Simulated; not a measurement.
# Ca: candidate structures, part 2 of 4

Which of 2 starting structures gives the lowest energy for Ca? Each is relaxed alike.

DFT r2SCAN, scalar-relativistic, plane waves, PAW. Earlier steps stand in the parts before.

## Step 3: Rough relaxation on the coarse mesh (candidate A)

The input, input.yaml:

```yaml
crystal:
  lattice:
    - [2.4164811538, 1.3951560447, 4.4810745805]
    - [-2.4164811538, 1.3951560447, 4.4810745805]
    - [0.0, -2.7903120893, 4.4810745805]
  atoms:
    - { symbol: Ca, position: [0.22754, 0.22754, 0.22754] }
    - { symbol: Ca, position: [0.77246, 0.77246, 0.77246] }
basis:
  ecutwfc: 500
kpoints:
  mp_grid: { grid: [6, 6, 6] }
hamiltonian:
  xc: r2scan
scf:
  occupations: { method: gaussian, width: 0.1 }
  lower_state_search: "off"
output:
  forces: true
  stress: true
  eigenvalues: true
relax:
  adjacent_minimum: "off"
  f_tol: 0.04
  max_steps: 70
  cell: { stress_tol: 0.4 }
```

The log of the run:

```text
Warning: RAYON_NUM_THREADS=1 ignored (pool sized by the plan → 1); use --threads N
Engine: dft, x86_64-unknown-linux-gnu
Pseudopotentials: kind: paw
Pseudopotential: Ca, paw, valence charge 10, recommended cutoff 500 eV (meta_gga), Ca.paw
Functional definition: r2SCAN
  parameter k0 = 0.174
  parameter k1 = 0.065
  parameter a1 = 4.9479
  exchange = r2scan_x(k0 = k0, k1 = k1, a1 = a1)
  correlation = r2scan_c
Crystal: 2 atoms, lattice volume = 90.644 Å³
Basis set: ecut = 500 eV, 2297 PW (Γ), exchange–correlation on 160×160×160 points (64 copies of the dense FFT grid, shifted against one another)
Bands: 14, of which v1, the nominal top of the filled ones, is band 10 counted from 1 (9 counted from 0)
Symmetry: 12 space group operations
Space group: R-3m (ITA 166), of the structure as read, at distance tolerance 4.5e-5 Å
k-points: 32 of 216
Non-local potential: Ca, projectors of the file, l = 0: 3, l = 1: 2, l = 2: 2
PAW form: soft (Blöchl's): semilocal exchange-correlation on the pseudo side does not see the compensation charge
PAW frozen core: Ca, regenerated for the run's functional (the file was generated under x = pbe(κ = 0.804, μ = 0.2195149727645171), c = pbe(β = 0.06672455060314922))
PAW one-centre angular grid: Ca, 302 points (default); XC on 160 Gauss nodes
Initial density: superposition of atomic densities (neutral atoms: chi_scale 0, normalization atom), corrected by the library's trained network
Initial wavefunctions: pseudopotential atomic-orbital guess
Functional: x = r2scan, c = r2scan; τ floored in thin density (d = 2e-4 eV/Å³)
SCF iter   1: F=-3642.092501 eV  HF=-3642.067039 eV  |F-HF|=2.55e-2  |Δ(HF+E_count)|=         —  Δρ=6.05e-3  dr2=5.78e-2  dr2_τ=2.80e-3  ethr=1.77e-3  ⟨swp⟩=6.3  Hψ=2895  notcnv=0
preconditioner: auto → Kerker (q_TF=auto, 2.121 Å⁻¹)  [metal: Δε(μ)=0.020 eV  Ē_g=2.620 eV  σ=0.100 eV  W_gap=0.11  n_scr=14 (ndim 8)  ℏωp=7.8 eV  f_vac=0.000  D(μ)=1.86/eV (n_scr^D=14)]
SCF iter   2: F=-3642.106448 eV  HF=-3642.116487 eV  |F-HF|=1.00e-2  |Δ(HF+E_count)|=   4.94e-2  Δρ=3.86e-3  dr2=2.97e-2  dr2_τ=2.21e-4  ethr=2.89e-4  ⟨swp⟩=2.7  Hψ=1158  notcnv=0  defer=2
SCF iter   3: F=-3642.111796 eV  HF=-3642.112270 eV  |F-HF|=4.73e-4  |Δ(HF+E_count)|=   4.22e-3  Δρ=1.05e-3  dr2=2.35e-3  dr2_τ=1.09e-4  ethr=1.48e-4  ⟨swp⟩=2.6  Hψ=884  notcnv=0  defer=2
SCF iter   4: F=-3642.112067 eV  HF=-3642.112067 eV  |F-HF|=8.63e-7  |Δ(HF+E_count)|=   2.03e-4  Δρ=2.18e-4  dr2=5.90e-5  dr2_τ=2.88e-6  ethr=1.18e-5  ⟨swp⟩=2.1  Hψ=659  notcnv=0  defer=2
SCF iter   5: F=-3642.112074 eV  HF=-3642.112073 eV  |F-HF|=8.69e-7  |Δ(HF+E_count)|=   6.11e-6  Δρ=5.38e-5  dr2=3.55e-6  dr2_τ=3.45e-7  ethr=2.95e-7  ⟨swp⟩=2.0  Hψ=768  notcnv=0  defer=2
SCF iter   6: F=-3642.112074 eV  HF=-3642.112074 eV  |F-HF|=1.49e-7  |Δ(HF+E_count)|=   1.27e-6  Δρ=1.61e-5  dr2=5.86e-7  dr2_τ=1.85e-8  ethr=1.78e-8  ⟨swp⟩=2.8  Hψ=668  notcnv=0  defer=2
SCF iter   7: F=-3642.112074 eV  HF=-3642.112074 eV  |F-HF|=6.52e-9  |Δ(HF+E_count)|=   1.85e-8  Δρ=6.29e-6  dr2=7.20e-8  dr2_τ=2.64e-9  ethr=5.00e-10  ⟨swp⟩=6.0  Hψ=2255  notcnv=0
SCF 1 converged in 7 iterations: F = -3642.112074 eV  dr2 = 7.20e-8
relax step   1: F+E_penalty+E_count = -3642.11207400 eV  Δ(F+E_penalty+E_count) = +0.000e0 eV  max|allowed force component| = 1.501e0 eV/Å  Δτ_max = 0.0000 Å  P = +0.013 GPa  Ω = 90.644 Å³  (7 SCF iters, dr2 threshold 1.00e-7 eV, accepted)
Crystal: 2 atoms, lattice volume = 88.367 Å³
Basis set: ecut = 500 eV, 2237 PW (Γ), exchange–correlation on 160×160×160 points (64 copies of the dense FFT grid, shifted against one another)
Initial density: handed on by an earlier stage of this run
Initial wavefunctions: those handed on with the density
iter 1 solved again at ethr=3.46e-4 eV; its pass at ethr=3.10e-3 eV (dr2=6.91e-2 eV) is discarded
SCF iter   1: F=-3642.413019 eV  HF=-3642.818288 eV  |F-HF|=4.05e-1  |Δ(HF+E_count)|=         —  Δρ=7.68e-3  dr2=7.65e-2  dr2_τ=3.72e0  ethr=3.46e-4  ⟨swp⟩=1.0  Hψ=3973  notcnv=0
eigensolver tolerance schedule calibrated: the retry pair's looser diagonalisation under-reported the residual by θ = 0.10 (0.10/decade); ethr = c·dr2/N_el runs at the constant in force after the calibration composes with the one it found (an armed cap, an earlier calibration), c = 9.9e-2
preconditioner: auto → Kerker (q_TF=auto, 2.130 Å⁻¹)  [metal: Δε(μ)=0.048 eV  Ē_g=2.569 eV  σ=0.100 eV  W_gap=0.26  n_scr=14 (ndim 8)  ℏωp=7.9 eV  f_vac=0.000  D(μ)=2.01/eV (n_scr^D=14)]
SCF iter   2: F=-3642.539586 eV  HF=-3642.534014 eV  |F-HF|=5.57e-3  |Δ(HF+E_count)|=   2.84e-1  Δρ=3.48e-3  dr2=3.81e-3  dr2_τ=2.97e-3  ethr=3.46e-4  ⟨swp⟩=3.0  Hψ=1161  notcnv=0
SCF iter   3: F=-3642.540304 eV  HF=-3642.539512 eV  |F-HF|=7.92e-4  |Δ(HF+E_count)|=   5.50e-3  Δρ=1.86e-3  dr2=1.37e-3  dr2_τ=2.05e-4  ethr=1.88e-5  ⟨swp⟩=2.9  Hψ=892  notcnv=0
SCF iter   4: F=-3642.540559 eV  HF=-3642.540544 eV  |F-HF|=1.50e-5  |Δ(HF+E_count)|=   1.03e-3  Δρ=3.05e-4  dr2=1.90e-4  dr2_τ=3.15e-6  ethr=6.79e-6  ⟨swp⟩=2.2  Hψ=834  notcnv=0
SCF iter   5: F=-3642.540569 eV  HF=-3642.540594 eV  |F-HF|=2.57e-5  |Δ(HF+E_count)|=   5.05e-5  Δρ=1.58e-4  dr2=6.08e-5  dr2_τ=2.85e-6  ethr=9.37e-7  ⟨swp⟩=2.9  Hψ=705  notcnv=0
SCF iter   6: F=-3642.540578 eV  HF=-3642.540590 eV  |F-HF|=1.12e-5  |Δ(HF+E_count)|=   4.86e-6  Δρ=9.55e-5  dr2=2.14e-5  dr2_τ=5.20e-7  ethr=3.00e-7  ⟨swp⟩=1.0  Hψ=448  notcnv=0
SCF iter   7: F=-3642.540583 eV  HF=-3642.540586 eV  |F-HF|=3.67e-6  |Δ(HF+E_count)|=   3.14e-6  Δρ=5.72e-5  dr2=7.28e-6  dr2_τ=1.77e-7  ethr=1.06e-7  ⟨swp⟩=1.0  Hψ=448  notcnv=0
SCF iter   8: F=-3642.540585 eV  HF=-3642.540585 eV  |F-HF|=7.94e-7  |Δ(HF+E_count)|=   1.09e-6  Δρ=2.67e-5  dr2=1.62e-6  dr2_τ=3.98e-8  ethr=3.59e-8  ⟨swp⟩=1.7  Hψ=568  notcnv=0
SCF iter   9: F=-3642.540585 eV  HF=-3642.540585 eV  |F-HF|=3.00e-7  |Δ(HF+E_count)|=   1.76e-7  Δρ=1.61e-5  dr2=6.00e-7  dr2_τ=1.39e-8  ethr=8.01e-9  ⟨swp⟩=1.0  Hψ=448  notcnv=0
SCF iter  10: F=-3642.540585 eV  HF=-3642.540585 eV  |F-HF|=4.05e-11  |Δ(HF+E_count)|=   1.19e-7  Δρ=5.55e-7  dr2=3.75e-10  dr2_τ=1.74e-11  ethr=9.87e-10  ⟨swp⟩=2.9  Hψ=1712  notcnv=0
SCF 2 converged in 10 iterations: F = -3642.540585 eV  dr2 = 3.75e-10
relax step   2: F+E_penalty+E_count = -3642.54058509 eV  Δ(F+E_penalty+E_count) = -4.285e-1 eV  max|allowed force component| = 5.812e-1 eV/Å  Δτ_max = 0.1994 Å  P = -0.273 GPa  Ω = 88.367 Å³  energy of the carried Pulay correction = +1.697e-4 eV  (10 SCF iters, dr2 threshold 2.00e-7 eV, accepted)
Crystal: 2 atoms, lattice volume = 84.367 Å³
Basis set: ecut = 500 eV, 2153 PW (Γ), exchange–correlation on 160×160×160 points (64 copies of the dense FFT grid, shifted against one another)
iter 1 solved again at ethr=3.58e-4 eV; its pass at ethr=3.10e-3 eV (dr2=7.16e-2 eV) is discarded
SCF iter   1: F=-3642.520849 eV  HF=-3642.820495 eV  |F-HF|=3.00e-1  |Δ(HF+E_count)|=         —  Δρ=6.86e-3  dr2=7.20e-2  dr2_τ=2.88e0  ethr=3.58e-4  ⟨swp⟩=1.0  Hψ=4186  notcnv=0
preconditioner: auto → none  [insulator: Δε(μ)=0.111 eV  Ē_g=2.614 eV  σ=0.100 eV  W_gap=0.56  n_scr=14 (ndim 8)  ℏωp=8.1 eV  f_vac=0.000  D(μ)=1.56/eV (n_scr^D=14)  ε∞_Penn≈10.6]
SCF iter   2: F=-3642.632062 eV  HF=-3642.648559 eV  |F-HF|=1.65e-2  |Δ(HF+E_count)|=   1.72e-1  Δρ=4.61e-3  dr2=3.37e-2  dr2_τ=2.98e-3  ethr=3.58e-4  ⟨swp⟩=3.0  Hψ=1147  notcnv=0
SCF iter   3: F=-3642.642520 eV  HF=-3642.643189 eV  |F-HF|=6.69e-4  |Δ(HF+E_count)|=   5.37e-3  Δρ=2.54e-3  dr2=5.34e-3  dr2_τ=5.07e-4  ethr=1.69e-4  ⟨swp⟩=2.3  Hψ=837  notcnv=0
SCF iter   4: F=-3642.643864 eV  HF=-3642.643977 eV  |F-HF|=1.13e-4  |Δ(HF+E_count)|=   7.88e-4  Δρ=5.90e-4  dr2=3.11e-4  dr2_τ=4.48e-5  ethr=2.67e-5  ⟨swp⟩=2.0  Hψ=945  notcnv=0
SCF iter   5: F=-3642.643935 eV  HF=-3642.644005 eV  |F-HF|=7.02e-5  |Δ(HF+E_count)|=   2.79e-5  Δρ=2.63e-4  dr2=1.39e-4  dr2_τ=3.83e-6  ethr=1.55e-6  ⟨swp⟩=2.9  Hψ=906  notcnv=0
SCF iter   6: F=-3642.643973 eV  HF=-3642.643989 eV  |F-HF|=1.60e-5  |Δ(HF+E_count)|=   1.58e-5  Δρ=1.39e-4  dr2=3.46e-5  dr2_τ=1.00e-6  ethr=6.94e-7  ⟨swp⟩=1.5  Hψ=469  notcnv=0
SCF iter   7: F=-3642.643985 eV  HF=-3642.643985 eV  |F-HF|=6.38e-8  |Δ(HF+E_count)|=   4.74e-6  Δρ=1.28e-5  dr2=2.04e-7  dr2_τ=1.22e-8  ethr=1.73e-7  ⟨swp⟩=3.0  Hψ=708  notcnv=0
SCF iter   8: F=-3642.643985 eV  HF=-3642.643985 eV  |F-HF|=1.31e-7  |Δ(HF+E_count)|=   5.18e-8  Δρ=1.11e-5  dr2=2.58e-7  dr2_τ=7.38e-9  ethr=1.00e-9  ⟨swp⟩=6.9  Hψ=2439  notcnv=0
SCF iter   9: F=-3642.643985 eV  HF=-3642.643985 eV  |F-HF|=1.34e-9  |Δ(HF+E_count)|=   4.35e-8  Δρ=1.09e-6  dr2=2.67e-9  dr2_τ=5.58e-11  ethr=1.00e-9  ⟨swp⟩=2.3  Hψ=1607  notcnv=0
SCF 3 converged in 9 iterations: F = -3642.643985 eV  dr2 = 2.67e-9
relax step   3: F+E_penalty+E_count = -3642.64398470 eV  Δ(F+E_penalty+E_count) = -1.034e-1 eV  max|allowed force component| = 4.593e-1 eV/Å  Δτ_max = 0.1708 Å  P = +0.289 GPa  Ω = 84.367 Å³  energy of the carried Pulay correction = +4.786e-4 eV  (9 SCF iters, dr2 threshold 2.00e-7 eV, accepted)
[... from here on, the SCF cycles and remarks between the steps are left out ...]
relax step   4: F+E_penalty+E_count = -3642.70984492 eV  Δ(F+E_penalty+E_count) = -6.586e-2 eV  max|allowed force component| = 2.506e-1 eV/Å  Δτ_max = 0.0325 Å  P = +0.232 GPa  Ω = 84.724 Å³  energy of the carried Pulay correction = +4.505e-4 eV  (6 SCF iters, dr2 threshold 2.00e-7 eV, accepted)
relax step   5: F+E_penalty+E_count = -3642.82027755 eV  Δ(F+E_penalty+E_count) = -1.104e-1 eV  max|allowed force component| = 2.237e-2 eV/Å  Δτ_max = 0.0329 Å  P = +0.330 GPa  Ω = 84.487 Å³  energy of the carried Pulay correction = +4.691e-4 eV  (6 SCF iters, dr2 threshold 2.00e-7 eV, accepted)
relax step   6: F+E_penalty+E_count = -3642.94043433 eV  Δ(F+E_penalty+E_count) = -1.202e-1 eV  max|allowed force component| = 2.273e-3 eV/Å  Δτ_max = 0.0033 Å  P = +0.568 GPa  Ω = 83.769 Å³  energy of the carried Pulay correction = +5.260e-4 eV  (6 SCF iters, dr2 threshold 2.00e-7 eV, accepted)
relax step   7: F+E_penalty+E_count = -3643.06186882 eV  Δ(F+E_penalty+E_count) = -1.214e-1 eV  max|allowed force component| = 2.541e-3 eV/Å  Δτ_max = 0.0000 Å  P = +0.785 GPa  Ω = 82.987 Å³  energy of the carried Pulay correction = +5.885e-4 eV  (6 SCF iters, dr2 threshold 2.00e-7 eV, accepted)
relax step   8: F+E_penalty+E_count = -3643.17030663 eV  Δ(F+E_penalty+E_count) = -1.084e-1 eV  max|allowed force component| = 1.045e-2 eV/Å  Δτ_max = 0.0010 Å  P = +0.827 GPa  Ω = 82.769 Å³  energy of the carried Pulay correction = +6.060e-4 eV  (5 SCF iters, dr2 threshold 2.00e-7 eV, accepted)
relax step   9: F+E_penalty+E_count = -3643.25157432 eV  Δ(F+E_penalty+E_count) = -8.127e-2 eV  max|allowed force component| = 9.945e-3 eV/Å  Δτ_max = 0.0000 Å  P = +0.713 GPa  Ω = 83.009 Å³  energy of the carried Pulay correction = +5.867e-4 eV  (7 SCF iters, dr2 threshold 2.00e-7 eV, accepted)
relax step  10: F+E_penalty+E_count = -3643.29688002 eV  Δ(F+E_penalty+E_count) = -4.531e-2 eV  max|allowed force component| = 1.916e-3 eV/Å  Δτ_max = 0.0011 Å  P = +0.360 GPa  Ω = 84.066 Å³  energy of the carried Pulay correction = +5.024e-4 eV  (7 SCF iters, dr2 threshold 2.00e-7 eV, accepted)
relax step  11: F+E_penalty+E_count = -3643.30954192 eV  Δ(F+E_penalty+E_count) = -1.266e-2 eV  max|allowed force component| = 3.766e-2 eV/Å  Δτ_max = 0.0058 Å  P = -0.018 GPa  Ω = 85.138 Å³  energy of the carried Pulay correction = +4.180e-4 eV  (6 SCF iters, dr2 threshold 2.00e-7 eV, accepted)
relax step  12: F+E_penalty+E_count = -3643.29508668 eV  Δ(F+E_penalty+E_count) = +1.446e-2 eV  max|allowed force component| = 2.546e-1 eV/Å  Δτ_max = 0.0475 Å  P = +0.004 GPa  Ω = 85.069 Å³  energy of the carried Pulay correction = +4.233e-4 eV  (8 SCF iters, rejected (line search))
relax step  13: F+E_penalty+E_count = -3643.31003033 eV  Δ(F+E_penalty+E_count) = -4.884e-4 eV  max|allowed force component| = 1.702e-3 eV/Å  Δτ_max = 0.0063 Å  P = -0.034 GPa  Ω = 85.124 Å³  energy of the carried Pulay correction = +4.191e-4 eV  (9 SCF iters, accepted)
relax step  14: F+E_penalty+E_count = -3643.32568028 eV  Δ(F+E_penalty+E_count) = -1.565e-2 eV  max|allowed force component| = 1.704e-3 eV/Å  Δτ_max = 0.0000 Å  P = +0.200 GPa  Ω = 85.124 Å³  stress off target by 6.89e-1 GPa  SCF on the basis re-selected at this cell (its energy is not comparable with the rows above)  (6 SCF iters)
relax step  15: F+E_penalty+E_count = -3643.33113187 eV  Δ(F+E_penalty+E_count) = -5.452e-3 eV  max|allowed force component| = 1.181e-4 eV/Å  Δτ_max = 0.0003 Å  P = +0.071 GPa  Ω = 85.740 Å³  energy of the carried Pulay correction = -4.729e-5 eV  (6 SCF iters, dr2 threshold 2.00e-7 eV, accepted)
relax step  16: F+E_penalty+E_count = -3643.33204829 eV  Δ(F+E_penalty+E_count) = -9.164e-4 eV  max|allowed force component| = 3.055e-3 eV/Å  Δτ_max = 0.0005 Å  P = -0.042 GPa  Ω = 86.300 Å³  energy of the carried Pulay correction = -8.900e-5 eV  (6 SCF iters, accepted)
Basis set: ecut = 500 eV, 2165 PW (Γ), exchange–correlation on 216×216×216 points (64 copies of the dense FFT grid, shifted against one another)
iter 1 solved again at ethr=7.07e-8 eV; its pass at ethr=3.10e-3 eV (dr2=1.41e-5 eV) is discarded
SCF iter   1: F=-3643.332283 eV  HF=-3643.332282 eV  |F-HF|=1.16e-6  |Δ(HF+E_count)|=         —  Δρ=5.37e-5  dr2=1.67e-7  dr2_τ=9.56e-7  ethr=7.07e-8  ⟨swp⟩=4.0  Hψ=4602  notcnv=0
preconditioner: auto → Kerker (q_TF=auto, 2.138 Å⁻¹)  [metal: Δε(μ)=0.047 eV  Ē_g=2.751 eV  σ=0.100 eV  W_gap=0.26  n_scr=16 (ndim 8)  ℏωp=8.0 eV  f_vac=0.000  D(μ)=3.22/eV (n_scr^D=28)]
SCF iter   2: F=-3643.332172 eV  HF=-3643.332172 eV  |F-HF|=2.39e-7  |Δ(HF+E_count)|=   1.10e-4  Δρ=2.81e-5  dr2=4.98e-8  dr2_τ=1.58e-7  ethr=8.35e-10  ⟨swp⟩=2.2  Hψ=735  notcnv=0
SCF iter   3: F=-3643.332172 eV  HF=-3643.332172 eV  |F-HF|=1.02e-10  |Δ(HF+E_count)|=   2.48e-7  Δρ=9.94e-7  dr2=1.15e-9  dr2_τ=1.60e-10  ethr=6.40e-12  ⟨swp⟩=3.6  Hψ=2250  notcnv=0
SCF 17 converged in 3 iterations: F = -3643.332172 eV  dr2 = 1.15e-9
relax step  17: F+E_penalty+E_count = -3643.33217217 eV  Δ(F+E_penalty+E_count) = -1.239e-4 eV  max|allowed force component| = 3.046e-3 eV/Å  Δτ_max = 0.0000 Å  P = -0.041 GPa  Ω = 86.300 Å³  stress off target by 3.17e-1 GPa  SCF on the basis re-selected at this cell (its energy is not comparable with the rows above)  (3 SCF iters)
basis re-selected at this cell: Δ(F+E_penalty+E_count) = -1.239e-4 eV, ΔP = +0.001 GPa vs the last step (what re-selecting the basis moved, of the pressure what is left beyond the Pulay correction that the steps carried, after the strain that the cell walked since its last selection, with what the two solves' SCF thresholds leave and, on support functions, any second-order correction that the steps lacked; it is no measure of the basis error at this ecutwfc). The dense FFT grid was sized anew with the basis: this SCF ran on 54×54×54 points, the steps before it on 50×50×50, so part of this shift can come from that change (see relax.cell in the input reference). This SCF's stress stands 3.17e-1 GPa from its target on what of the cell is left free (relax.cell.stress_tol is 4.00e-1 GPa) and its largest allowed force component is 3.05e-3 eV/Å (relax.f_tol is 4.00e-2 eV/Å): within both
SCF converged after 3 iterations
Free energy (F): -3643.332172 eV
Harris-Foulkes:  -3643.332172 eV  (|F-HF|=1.02e-10)
Internal energy: -3643.316094 eV  (E = F + TS)
E sigma→0 (E₀):  -3643.324133 eV
Entropy (-TS):   -0.016078 eV (-8.039 meV/atom)
Fermi energy:    4.864072 eV
--- Per-component energies (eV) ---
  E_band       = -371.766223
  E_kinetic    = 549.793534
  E_local      = -1706.218519  (includes V_loc(G=0)·N_el)
  E_nonlocal   = 126.243841
  E_hartree    = 569.894154
  E_xc         = -269.586096
  E_vxc        = -382.232288  (∫ρ·V_xc dr)
  E_paw        = -1727.337094  (= ΣΔE_a)
  E_vpaw       = -122.287049  (= ΣTr[D̂ρ^β])
  E_aug_tail   = -0.000008  (compensation charges beyond the density's cutoff)
  E_vtau       = 23.146080  (kinetic-family band-sum trace: ∫τ·v_τ [+ j·A + Jᵃ·Aᵃ] dr)
  E_ewald      = -1185.664574
  E_core_change = -0.441331  (= ΣΔE_core)
  E_smearing   = -0.016078  (= −TS)
  E_closure    = -0.000000  (closes the sum)
  Σ components = -3643.332172   (vs F -3643.332172, Δ=0.00e0)
--- Forces (eV/Å), atoms counted from 1 ---
  atom   1  Ca     0.00000000    -0.00000000    -0.00304571
  atom   2  Ca     0.00000000     0.00000000     0.00304571
  max |Σ_I F_I| component: 9.04e-21 eV/Å
--- Stress (GPa, compression-positive) ---
        0.097382       0.000000       0.000000
        0.000000       0.097382      -0.000000
        0.000000      -0.000000      -0.317347
  P = ⅓ Tr σ = -0.0409 GPa (-0.409 kbar)
--- Band table (eV; the first three rows and the last of 32) ---
  k-point 0: bands = ["-39.0303", "-39.0187", "-19.1790", "-19.0746", "-19.0746", "-19.0587", "-19.0587", "-19.0534", "0.5722", "3.7926", "4.4122", "7.3801", "7.3840", "7.3840"]
  k-point 1: bands = ["-39.0272", "-39.0171", "-19.1667", "-19.1010", "-19.0881", "-19.0802", "-19.0663", "-19.0581", "1.0250", "4.0496", "4.6857", "6.8307", "7.0611", "7.5522"]
  k-point 2: bands = ["-39.0202", "-39.0145", "-19.1530", "-19.1465", "-19.1359", "-19.0905", "-19.0824", "-19.0735", "2.2806", "4.5583", "5.5162", "5.6929", "6.1773", "7.1553"]
  k-point 31: bands = ["-39.0246", "-39.0245", "-19.1169", "-19.1165", "-19.0667", "-19.0667", "-19.0666", "-19.0666", "1.5977", "1.5997", "6.3571", "6.3612", "7.6239", "7.6239"]
--- Relaxed structure (15 steps of the walk, 14 accepted, 2 SCFs on fresh bases) ---
  F+E_penalty+E_count = -3643.33217217 eV   max|allowed force component| = 3.046e-3 eV/Å   (the final SCF, on the basis selected at the relaxed cell)
  cell:  # Å, volume = 86.2996 Å³
    - [1.9526067683947774, 1.1273380433785127, 6.5341444172400935]
    - [-1.9526067683947774, 1.1273380433785127, 6.5341444172400935]
    - [3.024205623042458e-33, -2.2546760866841162, 6.534144417252672]
  atoms:
    - { symbol: Ca, position: [0.2500405823289202, 0.2500405823289202, 0.2500405823289202] }
    - { symbol: Ca, position: [0.7499594176710799, 0.7499594176710799, 0.74995941767108] }
```

Wall time 70 s (1 thread of an x86-64 CPU, shared host); peak memory 1.1 GiB.

Relaxation path:

```csv
step,E - E(step 1) (eV/cell),largest force component (eV/Å),pressure (GPa),volume (Å³)
1,0.0000,1.5012,0.01,90.64
2,-0.4285,0.5812,-0.27,88.37
3,-0.5319,0.4593,0.29,84.37
4,-0.5978,0.2506,0.23,84.72
5,-0.7082,0.0224,0.33,84.49
6,-0.8284,0.0023,0.57,83.77
7,-0.9498,0.0025,0.78,82.99
8,-1.0582,0.0105,0.83,82.77
9,-1.1395,0.0099,0.71,83.01
10,-1.1848,0.0019,0.36,84.07
11,-1.1975,0.0377,-0.02,85.14
12,-1.1830,0.2546,0.00,85.07
13,-1.1980,0.0017,-0.03,85.12
14,-1.2136,0.0017,0.20,85.12
15,-1.2191,0.0001,0.07,85.74
16,-1.2200,0.0031,-0.04,86.30
17,-1.2201,0.0030,-0.04,86.30
```

Step 1 is the start. Steps 14, 17 each repeat the geometry before them on a plane-wave basis chosen anew, so the energy can jump there without any move. The walk judges its steps with a correction for the finite basis (Pulay term) that this column leaves out, so accepted steps can climb here and lower ones be refused.

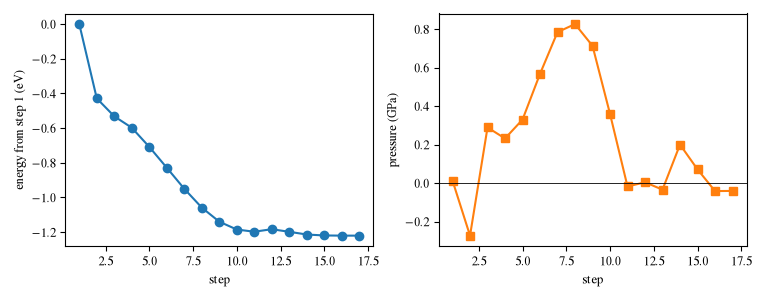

Energy and pressure along the relaxation.

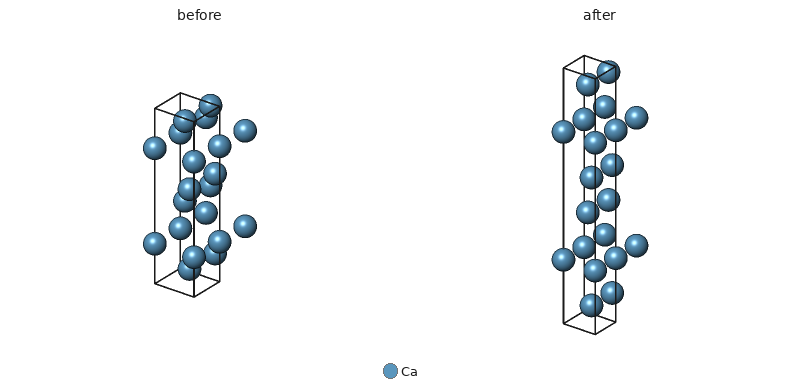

The structure before (left) and after (right) the relaxation, drawn at the same scale.

Lengths and angles in the start's conventional setting:

|  | before | after | change |
| --- | --- | --- | --- |
| a (Å) | 4.833 | 3.905 | -19.2 % |
| b (Å) | 4.833 | 3.905 | -19.2 % |
| c (Å) | 13.443 | 19.602 | +45.8 % |
| volume (Å³/atom) | 45.32 | 43.15 | -4.8 % |
| shortest distance (Å) | 3.235 | 3.905 | +20.7 % |
| space group (0.01 Å) | R-3m | R-3m | same |

Forces and stress were held to the start's 12 operations: a distortion of lower symmetry was not tested.

[end of part 2 of 4]
